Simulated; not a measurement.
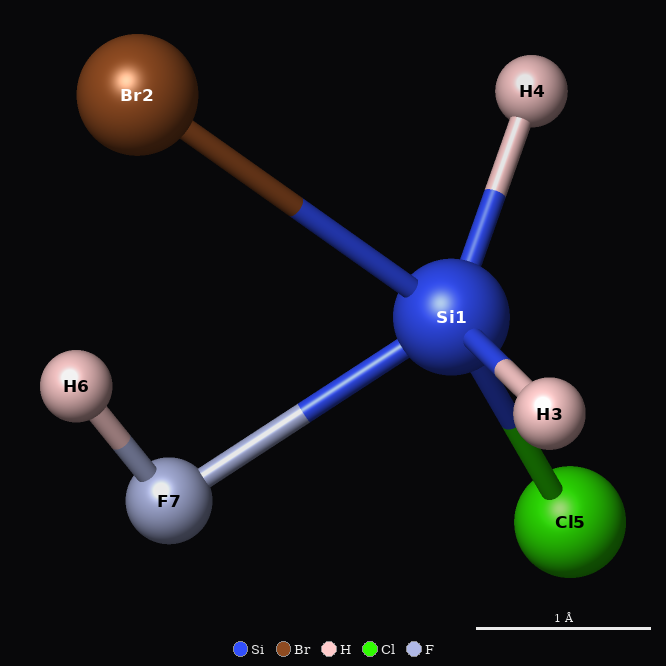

Orthographic view with a scale bar. The geometry was computed by a saddle-point search with PBE0-D4/def2-TZVP.

Reconstruct the coordinates (Å) as seen: x to the right, y up, z towards the viewer, origin at the mean of the atomic positions.

```xyz
7
BrClFH3Si
Si   0.56   0.09  -0.10
Br  -1.26   1.37   1.10
H    1.12  -0.47   1.13
H    1.02   1.39  -0.60
Cl   1.24  -1.10  -1.65
H   -1.61  -0.31   0.34
F   -1.07  -0.97  -0.22
```

The run behind this (7 atoms in its input) took 31 s on 4 threads of Arm Neoverse N1. The host was shared with other jobs. The program was a development build.
